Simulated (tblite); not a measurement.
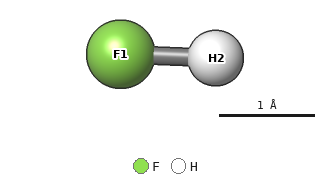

The input geometry (ball-and-stick view, seen at a tilt; atoms are numbered from 1 in the order of the input).

## Run report: HF, geometry relaxation

- system: HF (hydrogen fluoride), SMILES F
- method: GFN2-xTB geometry optimisation, gas phase (tblite 0.8.0)

Input:
```
{"job": {"kind": "relax", "xc": "GFN2-xTB", "basis": "xTB"}, "charge": 0, "multiplicity": 1}
F      0.504000    -0.006100    -0.005300
H     -0.498500     0.008700    -0.023000
```

The first line tells a small driver script what to run in tblite; the rest is the geometry in Å.

Command:
```bash
OMP_NUM_THREADS=1 python <driver script> task.json out
```

The program's output:
```
step      E/eV     max force
  0    -142.02207    2.539
  1    -142.12152    0.111
  2    -142.12162    0.041
  3    -142.12164    0.000
```

Trajectory as extended XYZ (Å, eV, eV/Å), 4 frames, from step=0 to step=3:
```
2
Properties=species:S:1:pos:R:3:forces:R:3 step=0 energy=-142.02207
F     0.5040   -0.0061   -0.0053   -2.5380   0.0370  -0.0450
H    -0.4985    0.0087   -0.0230    2.5380  -0.0370   0.0450
2
Properties=species:S:1:pos:R:3:forces:R:3 step=1 energy=-142.12152
F     0.4677   -0.0056   -0.0059    0.1110  -0.0020   0.0020
H    -0.4622    0.0081   -0.0224   -0.1110   0.0020  -0.0020
2
Properties=species:S:1:pos:R:3:forces:R:3 step=2 energy=-142.12162
F     0.4693   -0.0056   -0.0059   -0.0410   0.0010  -0.0010
H    -0.4637    0.0081   -0.0224    0.0410  -0.0010   0.0010
2
Properties=species:S:1:pos:R:3:forces:R:3 step=3 energy=-142.12164
F     0.4688   -0.0056   -0.0059    0.0000   0.0000   0.0000
H    -0.4633    0.0081   -0.0224    0.0000   0.0000   0.0000
```

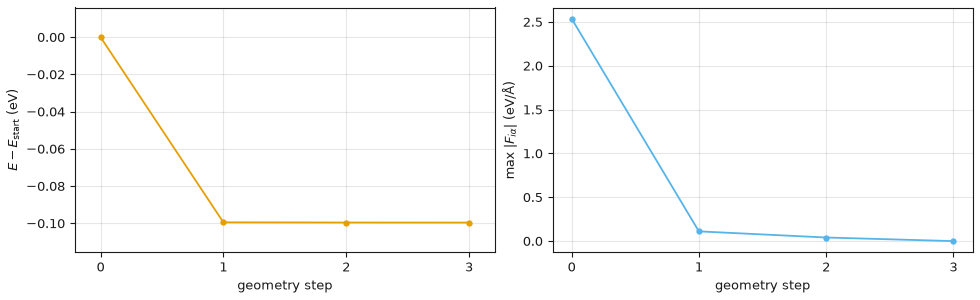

Progress of the relaxation, step by step (steps are counted from 0).

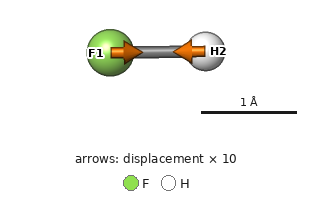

The starting structure with the displacements as orange arrows, magnified 10 times (ball-and-stick view, seen at a tilt). The two geometries are laid on each other by the best rigid fit. The largest moves after the best rigid fit, 0.035 Å, are those of F1 and H2. Largest moves by element: F 0.035 Å, H 0.035 Å. Distances before and after: F1–H2 1.003 → 0.932 Å. Over 3 geometry steps the energy falls by 0.100 eV. Largest force component: 2.5 eV/Å at the start, under 0.0001 eV/Å at the end. (Atoms are counted from 1 in the order of the input.)

Summary:

```csv
quantity,value
outcome,converged
total energy,−142.1216 eV
hardware,"1 CPU thread, shared host"
peak memory,0.19 GiB
```

The GFN2-xTB geometry optimisation behind this (2 atoms in its input) needed 0.01 s of wall time on one thread of Arm Neoverse V1. The machine was shared with other jobs.
